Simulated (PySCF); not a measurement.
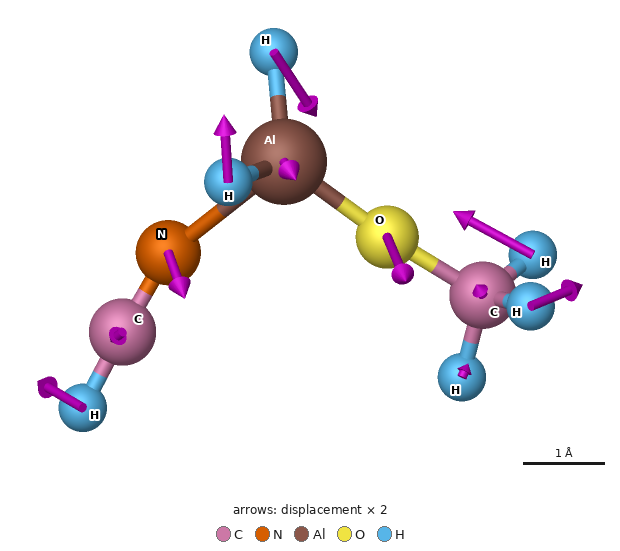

This is a relaxation of C2H6AlNO. The starting structure is drawn; purple arrows show the displacements, 2 times their true length. The two geometries are superimposed by the best rigid fit.

The picture is a ball-and-stick view, seen at a tilt.

The start comes from GFN2-xTB. Its atoms were then displaced at random by about 0.01 Å.

Level of theory: PySCF, PBE0-D3(BJ)/def2-SVP geometry optimisation, gas phase. 

Describe the change and its energy.

The atom that moves furthest after the best rigid fit is the O atom (0.71 Å). By element the largest moves are O 0.71 Å, H 0.59 Å, N 0.38 Å, Al 0.21 Å, C 0.15 Å. Near-neighbour distances that change, for instance: Al–O 1.621 → 1.724 Å, Al–H 1.530 → 1.600 Å, Al–N 2.047 → 2.097 Å, C–O 1.415 → 1.381 Å. Bond angles that change, for instance: Al–O–C 175.2° → 133.8°, C–N–Al 149.2° → 176.9°, N–Al–H 90.3° → 97.0°. Over 27 geometry steps the energy falls by 38.3 kJ/mol.

Cost: the PBE0-D3(BJ)/def2-SVP geometry optimisation behind this (11 atoms in its input) took 1.8 min (wall time) on one thread of Arm Neoverse V1, with a peak memory of 0.43 GiB. The host was shared with other jobs.
